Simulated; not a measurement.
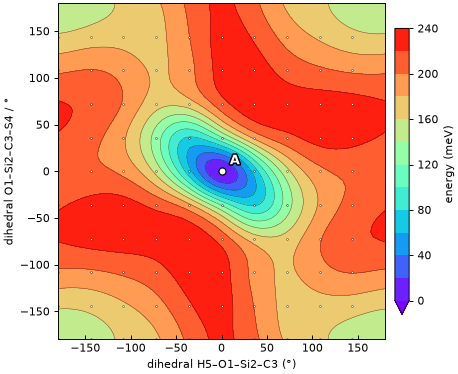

CH₄OSSi, SMILES O[SiH2]C=S. Coordinates scanned: (1) dihedral H5–O1–Si2–C3; (2) dihedral O1–Si2–C3–S4. Nothing is relaxed (all other coordinates rigid). Grid: 10 × 10 points; 94 points were computed and 6 follow by symmetry. All energies are given in meV relative to the lowest grid point. The calculation used RKS PBE0-D4/def2-TZVP.

The picture shows filled contours, dots at the grid points, the point A. Between grid points the surface is interpolated.

Question: What is the easiest way out of the well at A, and how high is the barrier?

Answer: The easiest path leads from the well at dihedral H5–O1–Si2–C3 = 0°, dihedral O1–Si2–C3–S4 = 0° to the well at dihedral H5–O1–Si2–C3 = −180°, dihedral O1–Si2–C3–S4 = −180°, about 144 meV higher. Its highest point lies about 178 meV above the bottom of the first well on the interpolated surface, at about dihedral H5–O1–Si2–C3 = −70°, dihedral O1–Si2–C3–S4 = 100°. Seen from the upper well the barrier is about 34 meV. The start is the relaxed structure and all else is held, so a fully relaxed path at this level can only be lower.

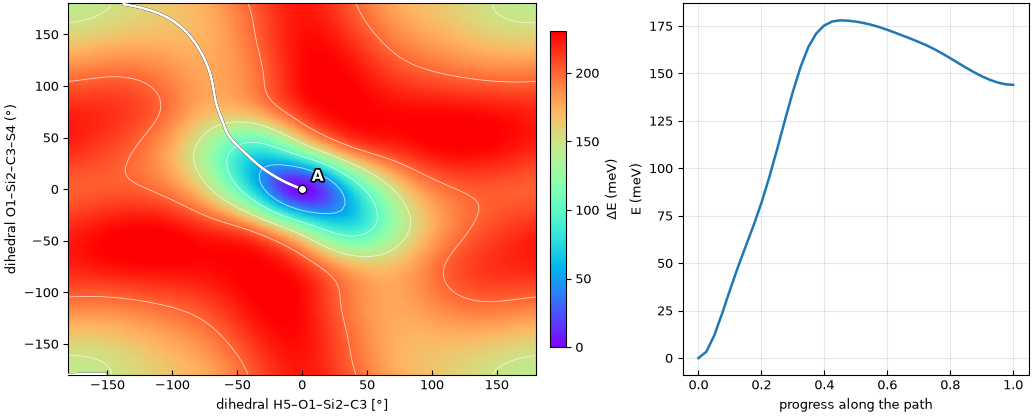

Drawn: a smooth colour map with a few white contour lines, a line along the lowest path, the energy along the path at the right. Between grid points the surface is interpolated.

Cost: the run behind this (8 atoms in its input) took 7.5 min (wall time) on one thread of Intel Xeon Platinum 8488C (Sapphire Rapids). The command was `dft run input.yaml --threads 1 --pin off --max-ram 2560MiB --backend cpu --events-out ev --progress --plain --runs-dir out`. The host was shared with other jobs. The program was a development build.
